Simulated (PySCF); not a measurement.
## C₄H₅F: NMR shielding calculation

The run: NMR shielding calculation of C₄H₅F (2-fluoro-1-methylenecyclopropane). Method and program: GIAO PBE0/IGLO-III NMR shielding, non-relativistic, gas phase (PySCF 2.14.0).

The geometry comes from this level: GFN2-xTB. It belongs to a series of runs on one base structure; here: PBE0/IGLO-III; level_shift 0.1; guess atom. Figures and captions count atoms from 1; the log counts them from 0 in places.

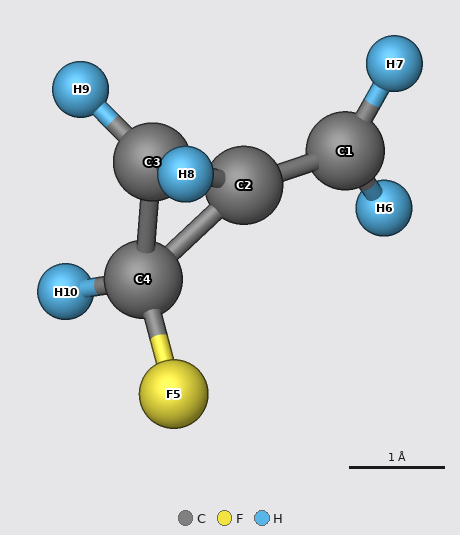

**Figure 1.** The input geometry (ball-and-stick view, seen at a tilt; atoms are numbered from 1 in the order of the input).

**The input**
```
{"job": {"kind": "nmr", "xc": "PBE0", "basis": "IGLO-III", "pop": true, "scf": {"level_shift": 0.1, "guess": "atom"}}, "charge": 0, "multiplicity": 1}
C      1.589486    -0.488198     0.301656
C      0.367222    -0.117286     0.021881
C     -0.549631     0.851932    -0.593009
C     -1.071979    -0.347958     0.163463
F     -1.666963    -0.135645     1.378180
H      1.792752    -1.365191     0.894060
H      2.441285     0.071406    -0.049409
H     -0.645356     1.819354    -0.120211
H     -0.672480     0.873876    -1.666261
H     -1.575453    -1.157636    -0.352878
```

The first line tells a small driver script what to run in PySCF; the rest is the geometry in Å.

Hardware: 1 CPU thread, shared host.

Run as:
```bash
OMP_NUM_THREADS=1 python <driver script> task.json out
```

**Output**
```
final grid: 83296 points
cycle   1  E = -254.8119571047  dE =  1.361e+00  |g| = 9.187e-01  |ddm| = 2.141e+00
cycle   2  E = -254.8624894516  dE = -5.053e-02  |g| = 7.994e-01  |ddm| = 1.209e+00
cycle   3  E = -255.0113532715  dE = -1.489e-01  |g| = 1.024e-01  |ddm| = 4.898e-01
cycle   4  E = -255.0137602809  dE = -2.407e-03  |g| = 3.410e-02  |ddm| = 9.066e-02
cycle   5  E = -255.0140181213  dE = -2.578e-04  |g| = 6.945e-03  |ddm| = 2.395e-02
cycle   6  E = -255.0140287069  dE = -1.059e-05  |g| = 2.737e-03  |ddm| = 6.494e-03
cycle   7  E = -255.0140302073  dE = -1.500e-06  |g| = 7.229e-04  |ddm| = 2.081e-03
cycle   8  E = -255.0140303180  dE = -1.107e-07  |g| = 3.003e-04  |ddm| = 7.700e-04
cycle   9  E = -255.0140303322  dE = -1.425e-08  |g| = 6.065e-05  |ddm| = 2.433e-04
cycle  10  E = -255.0140303330  dE = -7.713e-10  |g| = 1.186e-05  |ddm| = 6.457e-05
level shift removed, Fock matrix diagonalised once more
converged SCF energy = -255.0140303330

GIAO shielding tensors (ppm)
atom      isotropic    diamagn.    paramagn.     s11        s22        s33       span
  0 C       68.233     258.333    -190.101    -36.630     70.303    171.025    207.656
  1 C       43.480     244.502    -201.021    -51.996    -10.412    192.849    244.845
  2 C      171.698     251.652     -79.954    145.994    158.390    210.710     64.716
  3 C      114.003     244.685    -130.682     53.027     88.546    200.437    147.410
  4 F      400.496     466.012     -65.516    349.871    399.630    451.989    102.118
  5 H       25.623      30.887      -5.264     23.383     24.406     29.078      5.695
  6 H       25.925      30.867      -4.942     23.800     24.611     29.363      5.562
  7 H       30.226      30.712      -0.486     26.071     27.155     37.452     11.380
  8 H       30.390      30.852      -0.462     26.002     26.269     38.900     12.898
  9 H       26.724      29.981      -3.258     22.487     25.970     31.714      9.227
```

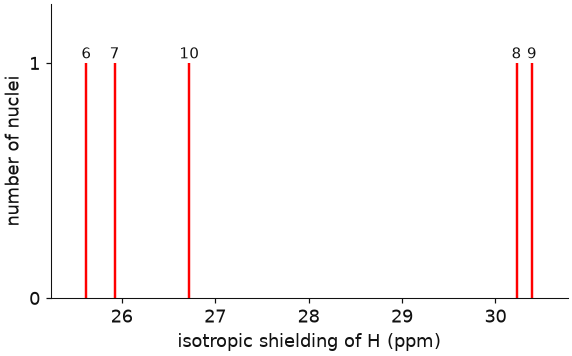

**Figure 2.** Isotropic shieldings of the hydrogen nuclei in this fixed geometry, labelled by atom number; shielding grows to the right, so chemical shift grows to the left. The least shielded is H6 (25.6 ppm), the most shielded H9 (30.4 ppm).

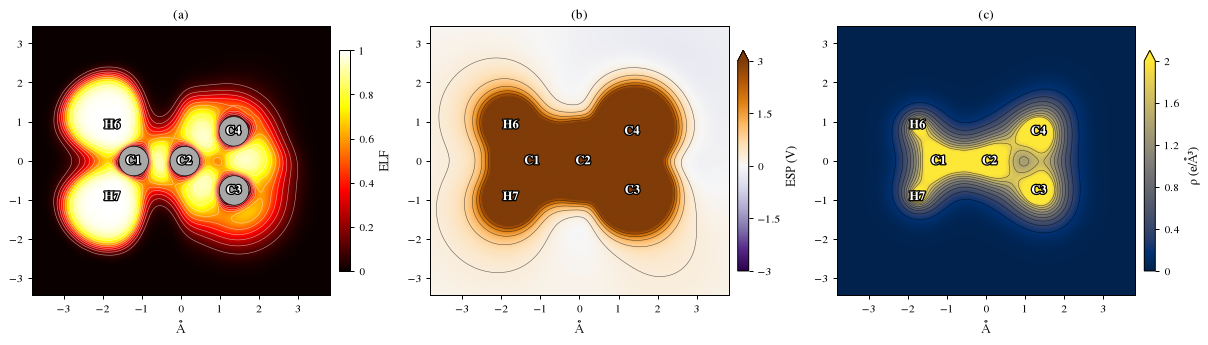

**Figure 3.** (a) ELF; (b) electrostatic potential; (c) electron density on the plane of atoms C2, C4 and C3. Grey discs, where drawn, cover atomic cores. The potential has no marked negative region in this plane.

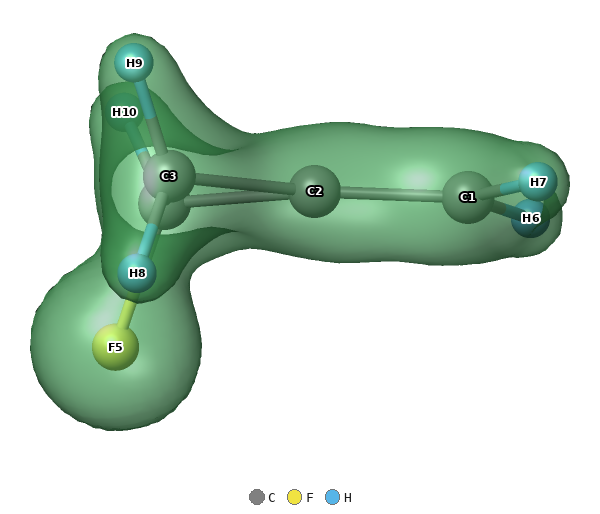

**Figure 4.** Isosurface of the electron density at 1 e/Å³ (green), seen from the side. At this value the surface is in one piece. On the grid the lowest density along these lines, outside the cores, is 2.4 e/Å³ (C–C, 1.31 Å), 1.7 e/Å³ (C–F, 1.37 Å), 2 e/Å³ (C–H, 1.08 Å) and 1.8 e/Å³ (C–C, 1.46 Å).

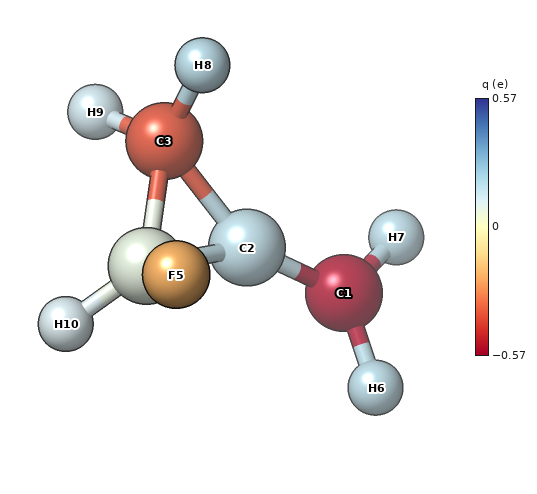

**Figure 5.** ESP-fitted charges, as the colour of each atom (ball-and-stick view, seen at a tilt; atoms are numbered from 1 in the order of the input). By element: C −0.55 to +0.19, F −0.20 and H +0.11 to +0.22 e.

**Results in brief**

- outcome: converged
- total energy: −255.014030 hartree
- HOMO: −7.93 eV
- LUMO: −0.60 eV
- dipole moment: 1.76 D
- isotropic shielding, C: 43.5 to 171.7 ppm
- isotropic shielding, F: 400.5 ppm
- isotropic shielding, H: 25.6 to 30.4 ppm
- wall time: 31 s
- peak memory: 0.74 GiB

**Notes**

Settings noted for this run: PBE0/IGLO-III; level_shift 0.1; guess atom.

Hardware: one thread of Intel Xeon Platinum 8488C. The machine was shared with other jobs.
